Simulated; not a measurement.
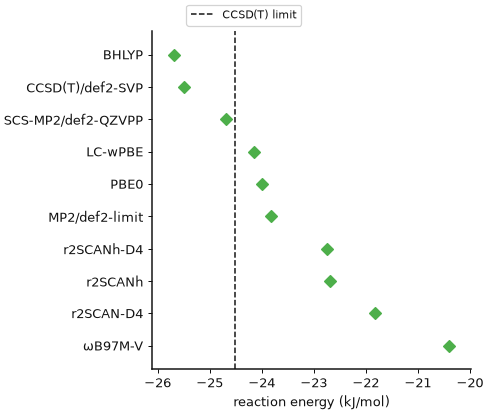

Electronic reaction energy of AlSiH₅O₂ ([OH][AlH][SiH2]O) + CH₆AlB (C[BH][AlH2]) → CH₇BOSi (CB[SiH2]O) + Al₂H₄O ([OH][AlH][AlH2]) (SMILES in brackets) at several levels (functionals in def2-TZVPP unless a basis is named), isolated molecules at PBE0-D4 triple-zeta geometries, minima by their frequencies, no zero-point or thermal terms. The line is frozen-core CCSD(T) at the basis limit (MP2 extrapolated from triple and quadruple zeta, plus CCSD(T) less MP2 in a smaller set). No dispersion term is added to BHLYP, LC-wPBE, PBE0 and r2SCANh. The distance of CCSD(T)/def2-SVP and SCS-MP2/def2-QZVPP to the limit includes basis error.

**Which level comes closest to the line (CCSD(T) limit), and which misses most?**

Closest SCS-MP2/def2-QZVPP (−24.7 kJ/mol), against −24.5 kJ/mol; farthest ωB97M-V (−20.4 kJ/mol).

**Give the values.**

```tsv
level	kJ/mol	less CCSD(T) limit
BHLYP	−25.7	−1.2
CCSD(T)/def2-SVP	−25.5	−1.0
SCS-MP2/def2-QZVPP	−24.7	−0.2
LC-wPBE	−24.1	0.4
PBE0	−24.0	0.5
MP2/def2-limit	−23.8	0.7
r2SCANh-D4	−22.7	1.8
r2SCANh	−22.7	1.8
r2SCAN-D4	−21.8	2.7
ωB97M-V	−20.4	4.1
CCSD(T) limit	−24.5	0.0
```

Caveats: one conformer of each flexible molecule.
